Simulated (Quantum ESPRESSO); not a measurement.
# Energy and gap at +3 % biaxial strain: honeycomb SnS, 1 layer

Method. Quantum ESPRESSO 7.5 driven by ASE, PBE, GBRV ultrasoft, ESM (bc1); atomic heights clamped; cell area 12.241 Å² at zero strain.

```
strain (%)  energy (meV a cell)  gap on the mesh (eV)
        −3                36.98                 2.366
      −1.5                 8.83                 2.341
         0                 0.00                 2.318
      +1.5                 8.27                 2.297
```

**Question.** What are energy and gap at +3 %, and how stiff is the sheet?

**Fit.** About zero, E'' = (8.83 + 8.27 − 2 × 0.00)/1.5² = 7.60 meV per %² and E' = (8.27 − 8.83)/3 = −0.19 meV per %. With E = A K ε², where K = (C11 + C22)/2 + C12 (C11 + C12 for a hexagonal sheet), K = 7.60 × 10/(2 × 12.241) × 16.02 = 50 N/m. The parabola gives E(+3 %) = 0.00 + 3 × (−0.19) + 4.5 × 7.60 = 33.6 meV. Continuing the last slope, the gap is 2 × 2.297 − 2.318 = 2.276 eV.

What the calculation gave: E = 31.7 meV and the gap 2.271 eV. The parabola misses by +1.9 meV, too high, since bonds soften under tension. The gap's line misses by +0.005 eV.

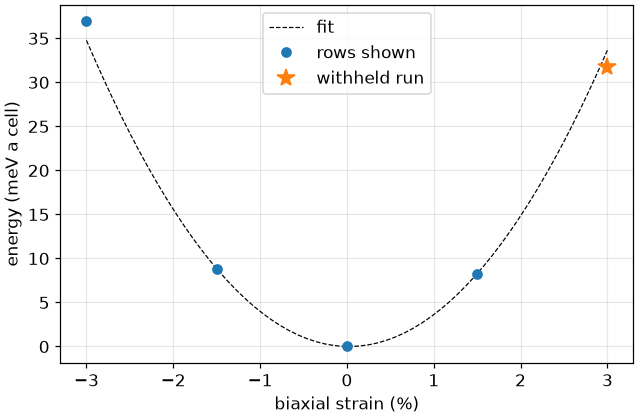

The rows shown, the fit and the withheld run.

**Limits.** Clamped heights stiffen sheets with several planes. Semilocal gap, no spin-orbit coupling.

Cost of the run (Quantum ESPRESSO, whole script of 5 runs, PBE, SnS, k-mesh 12×12×1, cutoff 40 Ry): 3.5 min of wall time on 2 MPI ranks of Arm Neoverse V2, shared host.

[Logs are printed without paths, hosts, clocks, repeated set-up lines and the standing remarks that a program may print on its own settings, such as how far it seeks lower states.]
